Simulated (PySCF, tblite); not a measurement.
**C₅H₁₀GeN₂Si: geometry, infrared bands and NMR shifts**

Wanted: the infrared bands and NMR shifts of C₅H₁₀GeN₂Si (`[SiH3][NH][GeH2][c]1ccncc1`), by calculation.

Programs: tblite 0.8.0 and PySCF 2.14.0, with density-fitted response routines of our own. Each step states its level of theory. These are calculated values for one molecule in the gas phase, unless marked as measured. Atoms are numbered from 0 throughout.

## (1) The starting structure

19 atoms, charge 0, multiplicity 1; geometry from: force field or distance geometry start.

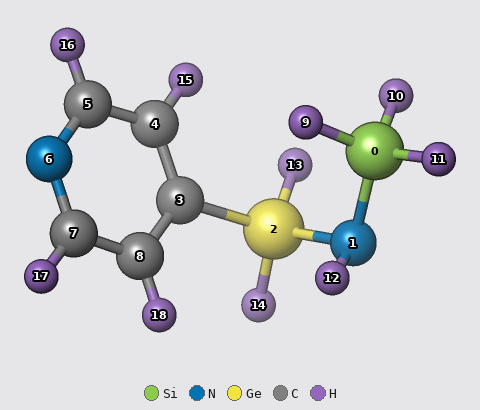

The starting geometry (silicon green, nitrogen blue, germanium yellow, carbon grey, hydrogen purple), atoms numbered.

## (2) Geometry optimisation with GFN2-xTB

The job: settings as JSON, then the geometry in Å.

```
{"job": {"kind": "relax", "xc": "GFN2-xTB", "basis": "xTB"}, "charge": 0, "multiplicity": 1}
Si     2.603700    -0.171400     1.059800
N      2.107900    -1.373800    -0.178100
Ge     1.042000    -0.512600    -1.414500
C     -0.612200     0.052000    -0.597400
C     -0.811600     1.384500    -0.242400
C     -2.004000     1.761600     0.378400
N     -2.944300     0.830400     0.662100
C     -2.761800    -0.479600     0.356600
C     -1.588100    -0.904400    -0.277500
H      1.396500     0.354900     1.744800
H      3.317700     0.933200     0.411700
H      3.466800    -0.810600     2.055800
H      1.505400    -2.079000     0.326500
H      1.781200     0.723800    -1.993800
H      0.704400    -1.477700    -2.573500
H     -0.057100     2.130600    -0.456400
H     -2.167100     2.800400     0.650200
H     -3.539300    -1.209700     0.595500
H     -1.450000    -1.943300    -0.515300
```

The run is started by

```sh
OMP_NUM_THREADS=1 python probes_run.py task.json out
```

The driver reads the jobs from task.json and runs them one after another.

Log:

```text
step      E/eV     max force
  0    -688.11753    1.959
  1    -688.26858    0.966
  2    -688.33611    0.812
  3    -688.39173    0.626
  4    -688.41731    0.384
  5    -688.43818    0.318
  6    -688.45055    0.295
  7    -688.47092    0.385
  8    -688.49119    0.365
  9    -688.50897    0.256
 10    -688.52081    0.250
 11    -688.53028    0.244
 12    -688.53867    0.277
 13    -688.54692    0.225
 14    -688.55439    0.213
 15    -688.55997    0.171
 16    -688.56339    0.143
 17    -688.56558    0.129
 18    -688.56760    0.122
 19    -688.57014    0.162
 20    -688.57334    0.238
 21    -688.57654    0.188
 22    -688.57897    0.121
 23    -688.58059    0.123
 24    -688.58254    0.158
 25    -688.58472    0.175
 26    -688.58676    0.110
 27    -688.58830    0.099
 28    -688.58942    0.078
 29    -688.59036    0.101
 30    -688.59119    0.078
 31    -688.59184    0.055
 32    -688.59233    0.047
 33    -688.59273    0.058
 34    -688.59306    0.051
 35    -688.59339    0.043
 36    -688.59375    0.046
 37    -688.59408    0.044
 38    -688.59436    0.043
 39    -688.59464    0.039
 40    -688.59498    0.051
 41    -688.59539    0.056
 42    -688.59577    0.054
 43    -688.59606    0.043
 44    -688.59631    0.046
 45    -688.59658    0.055
 46    -688.59686    0.054
 47    -688.59709    0.040
 48    -688.59728    0.038
 49    -688.59747    0.035
 50    -688.59769    0.039
 51    -688.59790    0.035
 52    -688.59807    0.037
 53    -688.59825    0.032
 54    -688.59847    0.042
 55    -688.59872    0.046
 56    -688.59891    0.036
 57    -688.59906    0.039
 58    -688.59920    0.031
 59    -688.59939    0.042
 60    -688.59959    0.037
 61    -688.59975    0.030
 62    -688.59986    0.022
 63    -688.59997    0.039
 64    -688.60012    0.046
 65    -688.60028    0.036
 66    -688.60041    0.031
 67    -688.60053    0.028
 68    -688.60063    0.032
 69    -688.60070    0.021
 70    -688.60076    0.017
 71    -688.60080    0.021
 72    -688.60084    0.020
 73    -688.60089    0.022
 74    -688.60095    0.021
 75    -688.60100    0.020
 76    -688.60104    0.013
 77    -688.60107    0.014
 78    -688.60110    0.014
 79    -688.60113    0.016
 80    -688.60118    0.021
 81    -688.60125    0.025
 82    -688.60131    0.018
 83    -688.60136    0.019
 84    -688.60141    0.024
 85    -688.60151    0.044
 86    -688.60171    0.070
 87    -688.60204    0.086
 88    -688.60240    0.072
 89    -688.60267    0.030
 90    -688.60278    0.027
 91    -688.60286    0.030
 92    -688.60299    0.034
 93    -688.60316    0.032
 94    -688.60328    0.025
 95    -688.60337    0.023
 96    -688.60343    0.022
 97    -688.60353    0.027
 98    -688.60358    0.020
 99    -688.60361    0.009
```

Along the way: (not every step is listed)

```tsv
step	energy from step 0 (eV)	largest force (eV/Å)
0	0.0000	1.9594
1	-0.1511	0.9664
2	-0.2186	0.8115
3	-0.2742	0.6257
4	-0.2998	0.3845
5	-0.3207	0.3175
6	-0.3330	0.2945
7	-0.3534	0.3854
8	-0.3737	0.3651
16	-0.4459	0.1427
24	-0.4650	0.1578
32	-0.4748	0.0473
40	-0.4774	0.0509
48	-0.4797	0.0383
56	-0.4814	0.0358
64	-0.4826	0.0456
72	-0.4833	0.0196
80	-0.4837	0.0214
88	-0.4849	0.0718
94	-0.4858	0.0254
95	-0.4858	0.0232
96	-0.4859	0.0222
97	-0.4860	0.0272
98	-0.4860	0.0197
99	-0.4861	0.0095
```

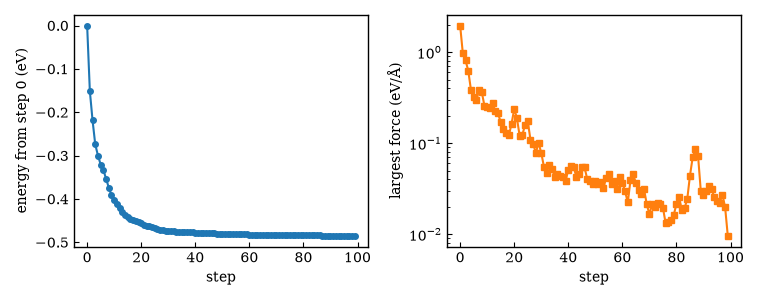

Energy and force, step by step.

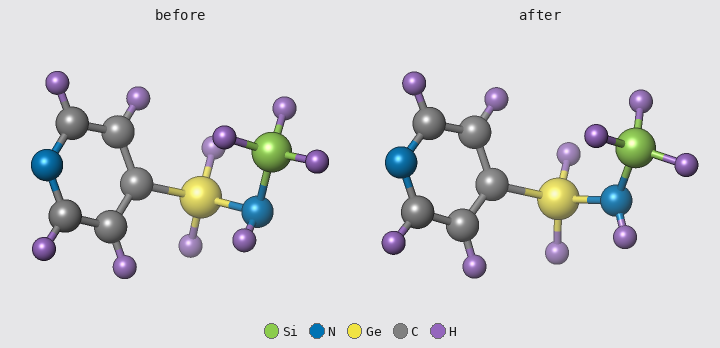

The geometry before (left) and after (right).

Close pairs (by a distance rule), those that changed most:

```tsv
bond	before (Å)	after (Å)	change (Å)
Si0–N1	1.796	1.734	-0.061
Ge2–H13	1.553	1.504	-0.049
N1–H12	1.056	1.008	-0.048
Ge2–C3	1.929	1.968	+0.039
Ge2–H14	1.546	1.508	-0.037
N6–C7	1.357	1.322	-0.036
C5–N6	1.353	1.322	-0.031
N1–Ge2	1.846	1.822	-0.024
```

The final coordinates are the input of the step that follows.

## (3) Infrared spectrum with GFN2-xTB

The job: settings as JSON, then the geometry in Å.

```
{"job": {"kind": "ir", "xc": "GFN2-xTB", "basis": "xTB"}, "charge": 0, "multiplicity": 1}
Si     2.716635    -0.138462     1.177827
N      2.156497    -1.131099    -0.129501
Ge     0.987813    -0.572809    -1.410749
C     -0.708020     0.036096    -0.618539
C     -0.878685     1.363848    -0.246142
C     -2.061887     1.743954     0.366055
N     -3.048058     0.901772     0.622728
C     -2.890167    -0.363419     0.274479
C     -1.747606    -0.844139    -0.344941
H      1.642164     0.234576     2.111890
H      3.261363     1.068081     0.556046
H      3.728308    -0.946533     1.857836
H      2.098815    -2.113634     0.089452
H      1.658414     0.577176    -2.110352
H      0.788905    -1.754772    -2.326202
H     -0.095719     2.086078    -0.437588
H     -2.233917     2.769674     0.667776
H     -3.721265    -1.017912     0.506374
H     -1.663394    -1.889225    -0.613908
```

Log:

```text
mode    cm-1     km/mol
  1      16.3      0.05
  2      32.4      0.60
  3      78.0      2.04
  4     116.5      0.40
  5     146.2      1.62
  6     172.7      1.01
  7     199.7      3.86
  8     277.0      9.26
  9     314.1      0.20
 10     370.4     93.12
 11     446.5     41.02
 12     453.0     52.92
 13     513.3      8.25
 14     573.8     72.36
 15     616.8     42.42
 16     628.4      1.00
 17     647.2     29.87
 18     686.7    311.27
 19     688.9     66.44
 20     704.0    107.65
 21     745.5    170.06
 22     766.5     14.04
 23     775.9    251.06
 24     802.5    189.52
 25     812.5    287.59
 26     883.3      0.51
 27     900.1    201.72
 28     910.0      1.39
 29     920.4      0.07
 30     995.6     21.34
 31    1097.0      1.80
 32    1113.6      1.91
 33    1114.4     11.13
 34    1143.5    160.87
 35    1205.1      2.55
 36    1260.5      2.18
 37    1277.9      3.39
 38    1364.4     20.64
 39    1447.7     15.47
 40    1548.6      2.67
 41    1573.4     67.88
 42    1911.0    320.23
 43    1992.8    424.13
 44    2169.1    339.53
 45    2250.3    174.02
 46    2260.7    412.66
 47    3037.4     24.63
 48    3040.0     15.17
 49    3050.3     38.08
 50    3051.3     66.40
 51    3444.4      1.87
```

Which atoms move in the most intense modes:

```tsv
cm⁻¹	km/mol	atoms
687	311.3	H14 47 %, N1 15 %
776	251.1	H13 46 %, H14 45 %
812	287.6	H10 34 %, H9 34 %, H11 22 %
900	201.7	N1 59 %, Si0 23 %, H12 13 %
1911	320.2	H14 69 %, H13 30 %
1993	424.1	H13 68 %, H14 30 %
2169	339.5	H9 96 %
2261	412.7	H11 69 %, H10 27 %
```

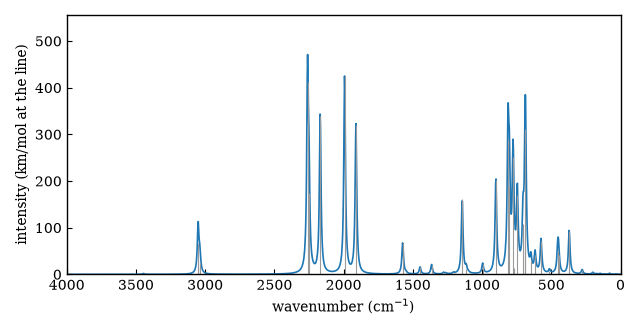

The infrared spectrum from these modes, unscaled. Lines are broadened to a width of 14 cm⁻¹ (Lorentzian).

## (4) Nuclear shieldings: PBE0/pcSseg-1

Settings changed since step 3:

```diff
@@ -1,2 +1,2 @@
-{"job": {"kind": "ir", "xc": "GFN2-xTB", "basis": "xTB"}, "charge": 0, "multiplicity": 1}
+{"job": {"kind": "nmr", "xc": "PBE0", "basis": "pcSseg-1"}, "charge": 0, "multiplicity": 1}
 Si     2.716635    -0.138462     1.177827
```

Method: GIAO PBE0/pcSseg-1 NMR shielding, non-relativistic, gas phase.

Log:

```text
coarse grid: 74688 points
cycle   1  E = -2671.4487127025  dE =  6.380e-01  |g| = 9.821e-01  |ddm| = 4.322e+00
cycle   2  E = -2671.3716480611  dE =  7.706e-02  |g| = 1.124e+00  |ddm| = 1.386e+00
cycle   3  E = -2671.5403740320  dE = -1.687e-01  |g| = 1.806e-01  |ddm| = 9.120e-01
cycle   4  E = -2671.5465612322  dE = -6.187e-03  |g| = 7.240e-02  |ddm| = 1.948e-01
cycle   5  E = -2671.5474646265  dE = -9.034e-04  |g| = 1.437e-02  |ddm| = 6.952e-02
cycle   6  E = -2671.5475055776  dE = -4.095e-05  |g| = 7.516e-03  |ddm| = 2.135e-02
cycle   7  E = -2671.5475197329  dE = -1.416e-05  |g| = 1.068e-03  |ddm| = 8.031e-03
cycle   8  E = -2671.5475199363  dE = -2.034e-07  |g| = 5.226e-04  |ddm| = 1.259e-03
final grid: 156712 points
cycle   9  E = -2671.5475278767  dE = -2.457e-08  |g| = 7.926e-04  |ddm| = 2.787e-03
cycle  10  E = -2671.5475276847  dE =  1.920e-07  |g| = 1.253e-03  |ddm| = 1.569e-03
cycle  11  E = -2671.5475280084  dE = -3.238e-07  |g| = 6.090e-05  |ddm| = 9.634e-04
cycle  12  E = -2671.5475280093  dE = -8.936e-10  |g| = 1.794e-05  |ddm| = 7.590e-05
converged SCF energy = -2671.5475280093

GIAO shielding tensors (ppm)
atom      isotropic    diamagn.    paramagn.     s11        s22        s33       span
  0 Si     403.313     880.515    -477.203    359.975    380.242    469.721    109.745
  1 N      264.932     327.310     -62.378    243.352    262.699    288.745     45.393
  2 Ge    1396.458    2756.219   -1359.762   1311.754   1407.580   1470.041    158.287
  3 C       35.253     265.625    -230.372    -60.541    -22.809    189.109    249.650
  4 C       53.339     256.230    -202.892    -63.812     53.006    170.823    234.635
  5 C       31.800     251.454    -219.654    -78.496     26.950    146.947    225.443
  6 N      -96.396     331.648    -428.044   -421.562   -177.561    309.936    731.498
  7 C       31.247     251.363    -220.116    -80.039     26.968    146.811    226.850
  8 C       53.969     255.918    -201.949    -62.026     53.212    170.720    232.746
  9 H       27.259      31.478      -4.219     22.701     27.247     31.828      9.127
 10 H       27.049      30.288      -3.239     23.986     24.928     32.232      8.245
 11 H       26.922      28.809      -1.886     22.931     24.712     33.124     10.193
 12 H       32.022      33.443      -1.421     22.138     28.758     45.170     23.032
 13 H       26.691      30.091      -3.400     20.324     21.950     37.799     17.476
 14 H       26.526      29.449      -2.923     20.033     21.540     38.005     17.972
 15 H       24.097      34.730     -10.633     20.608     21.555     30.128      9.520
 16 H       22.677      29.442      -6.765     18.589     22.277     27.163      8.574
 17 H       22.676      28.914      -6.238     18.629     22.322     27.078      8.450
 18 H       24.192      34.050      -9.858     20.389     21.847     30.341      9.952
```

Run time: 66 s. Hardware: 1 thread of Arm Neoverse V1, shared host; peak memory 1.1 GiB.

The references, computed at this level on geometries of the same kind, shield at (ppm): 1H TMS 31.72, 13C TMS 186.9, 29Si TMS 349.2, 15N NH3 267.7, 73Ge GeMe4 1331. Their shielding less the atom's gives the shift. The references are single molecules in the gas phase, so shifts against H2O, NH3, PH3, H3PO4 or CFCl3 are not on the usual liquid scales and can be off by tens of ppm. Atoms listed in one row are averaged.

```tsv
atoms	environment	σ (ppm)	δ (ppm)
C5, C7	aromatic CH next to a ring nitrogen	31.5	155.4
C3	substituted aromatic carbon	35.3	151.7
C4, C8	aromatic CH	53.7	133.3
H16, H17	hydrogen on an aromatic CH next to a ring nitrogen	22.68	9.04
H15, H18	hydrogen on an aromatic CH	24.14	7.57
H13, H14	hydrogen on a germanium bonded to C, N	26.61	5.11
H9, H10, H11	hydrogen on a silicon bonded to N	27.08	4.64
H12	hydrogen on a nitrogen bonded to Ge, Si	32.02	-0.30
Si0	silicon bonded to N, 3 H	403.3	-54.2
N6	pyridine-type ring nitrogen	-96.4	364.1
N1	nitrogen bonded to Ge, Si, H	264.9	2.8
Ge2	germanium bonded to C, N, 2 H	1396	-65
```

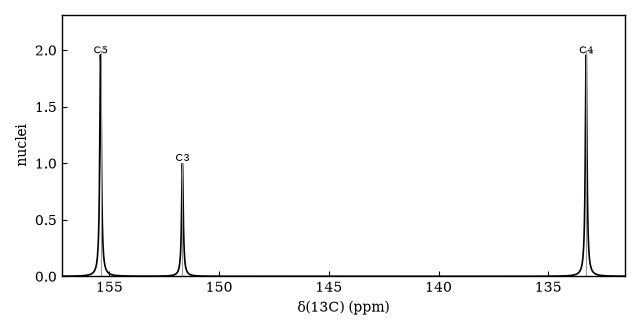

13C lines at the computed shifts, without couplings. Lines are broadened to a width of 0.09 ppm (Lorentzian).

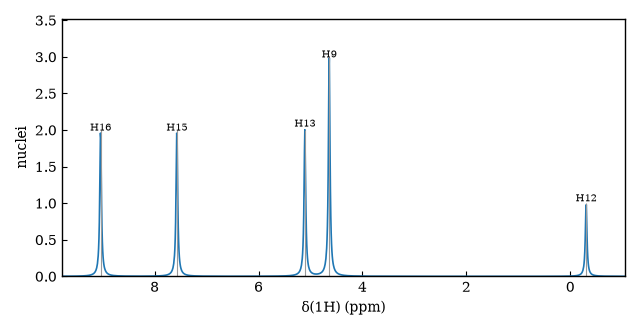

1H lines at the computed shifts, without couplings. Lines are broadened to a width of 0.04 ppm (Lorentzian).

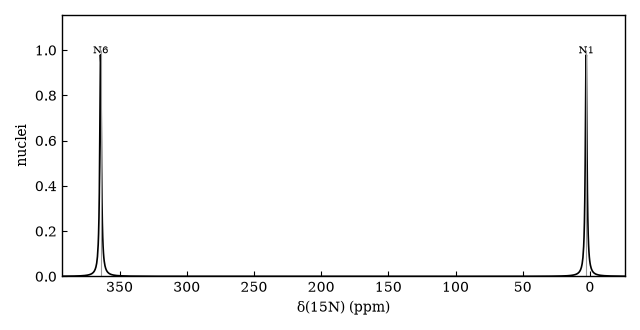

15N lines at the computed shifts, without couplings. Lines are broadened to a width of 1 ppm (Lorentzian).

Charges from the same density, by scheme (e):

```tsv
atoms	Mulliken	IAO	Hirshfeld	ESP fit
Si0	0.61	0.74	0.34	0.45
N1	-0.87	-0.90	-0.34	-0.66
Ge2	0.77	0.75	0.39	0.21
C3	-0.41	-0.23	-0.08	0.53
C4, C8	-0.15	-0.17	-0.06	-0.75
C5, C7	0.17	-0.01	0.02	0.62
N6	-0.41	-0.27	-0.16	-0.76
```

IAO charges:

Si0 0.74; N1 -0.90; Ge2 0.75; C3 -0.23; C4 -0.17; C5 -0.01; N6 -0.27; C7 -0.01; C8 -0.17; H9 -0.15; H10 -0.13; H11 -0.13; H12 0.26; H13 -0.10; H14 -0.09; H15 0.15; H16 0.16; H17 0.16; H18 0.15

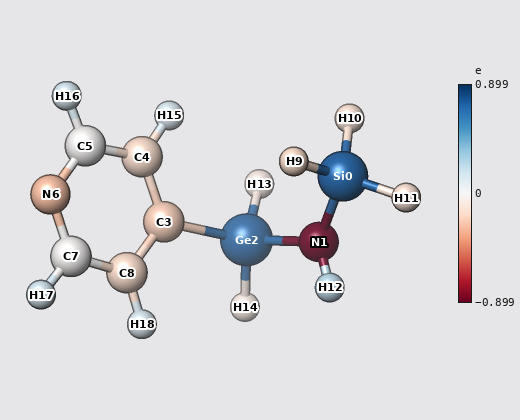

IAO charges, as colours on the atoms.

Mayer bond orders: Si0–N1 0.97, N1–Ge2 0.89, Ge2–C3 0.78, C3–C4 1.39, C4–C5 1.40, C5–N6 1.48, N6–C7 1.48, C7–C8 1.40, C8–C3 1.39.

Ring of atoms C3, C4, C5, N6, C7, C8: NICS(0) -6.8, NICS(1) -11.3, NICS(1)zz -28.4 ppm (means of both faces).

Orbitals, density, ELF and potential are computed afterwards from the orbital file.

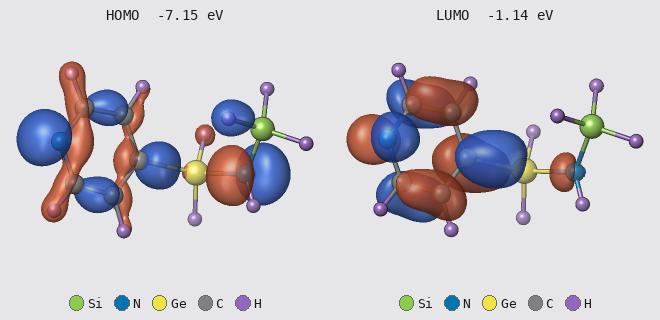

Frontier orbitals at PBE0/pcSseg-1; each surface holds 70 % of the orbital's density, blue and red mark the sign.

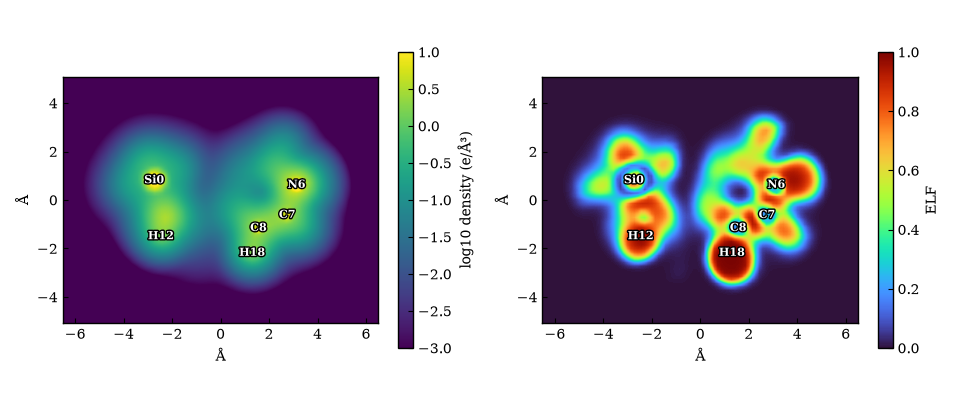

Density (left) and ELF (right) in a plane through or near 6 of the atoms.

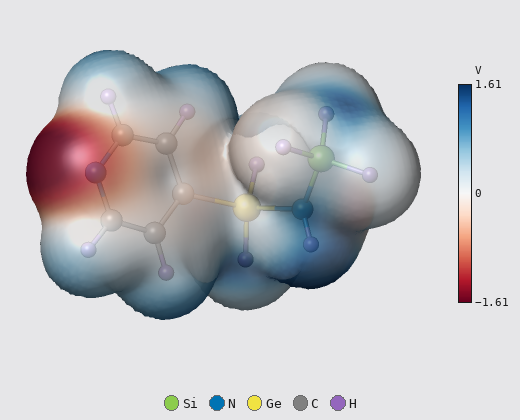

The potential that a unit positive charge feels on the 0.002 e/bohr³ surface, from -1.61 V near N6 to 1.51 V near H12.

## (5) Summary of results

| quantity | value |
| --- | --- |
| strongest single infrared mode (GFN2-xTB) | 1993 cm⁻¹, 424 km/mol |
| zero-point energy (GFN2-xTB) | 80.8 kcal/mol |
| 13C shifts against TMS (PBE0/pcSseg-1, means over atoms taken as alike) | 155.4, 151.7, 133.3 ppm |
| 1H shifts against TMS (PBE0/pcSseg-1, means over atoms taken as alike) | 9.04, 7.57, 5.11, 4.64, -0.30 ppm |
| 29Si shifts against TMS (PBE0/pcSseg-1) | -54.2 ppm |
| 15N shifts against NH3 (PBE0/pcSseg-1) | 364.1, 2.8 ppm |
| 73Ge shifts against GeMe4 (PBE0/pcSseg-1) | -65 ppm |
| surface potential, least and greatest | -1.61 V and 1.51 V |

What this shows: Relaxing lowered the energy by 0.486 eV in 99 steps; the close pair that moved most is Si0–N1, from 1.796 to 1.734 Å. No mode is imaginary among the 51: a minimum at this level. The strongest single mode, at 1993 cm⁻¹, moves mainly H13. Unscaled tight-binding wavenumbers are off by several per cent, some by more. Its intensities can rank the bands wrongly. At PBE0/pcSseg-1: The largest span, 731 ppm, is at N6, where the paramagnetic term is -428 ppm. NICS(1)zz of -28 ppm above the planar ring from C3 marks a diatropic (aromatic) ring current. At PBE0/pcSseg-1, counted by nearest atom on the grid, the HOMO lies on N1 31 %; N6 24 %, the LUMO on C3 25 %; N6 21 %. Spin-orbit coupling is left out, which matters for shieldings and couplings at and beside the heavy atoms.
